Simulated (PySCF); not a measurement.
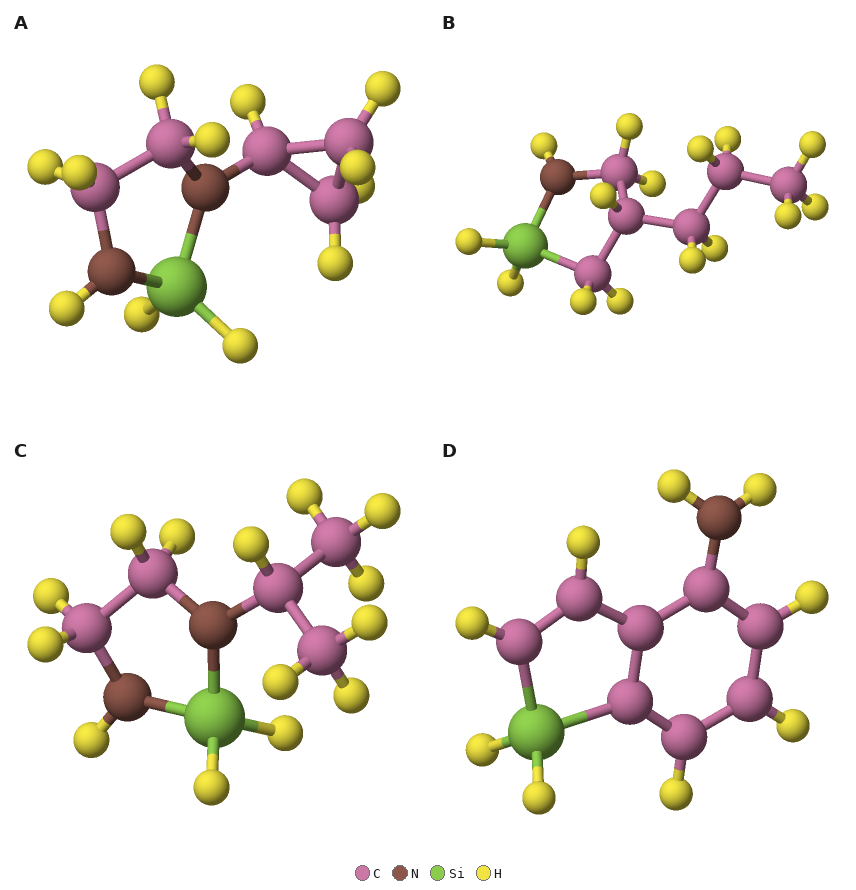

(Drawn from a calculation with PySCF.)

```xyz
19
charge 0, multiplicity 1
N    -1.8258    1.8565   -0.5764
C    -1.2668    0.6016   -0.4367
C    -1.9963   -0.5469   -0.7998
C    -1.4453   -1.8173   -0.7001
C    -0.1403   -1.9962   -0.2274
C     0.6018   -0.8778    0.1312
C     0.0542    0.4222    0.0242
C     0.9654    1.5107    0.4179
C     2.2017    1.1839    0.8554
Si    2.3520   -0.6785    0.7931
H    -2.8332    1.8817   -0.6630
H    -1.4682    2.5845    0.0268
H    -3.0198   -0.4266   -1.1661
H    -2.0459   -2.6830   -0.9908
H     0.2795   -3.0019   -0.1474
H     0.6410    2.5548    0.3342
H     2.9262    1.9445    1.1525
H     2.5709   -1.3301    2.1224
H     3.4121   -1.1775   -0.1374
```

Question: Which panel shows the molecule in this file?

Answer: D. The file holds C8H9NSi, `Nc1cccc2c1C=C[SiH2]2`.

Run times: 4 timed runs behind this (inputs of 19 to 23 atoms) took 5.6 to 15 min of wall time each, on one thread of AMD EPYC or Intel Xeon at 2.5 GHz. The hosts were shared with other jobs, which can slow a run.
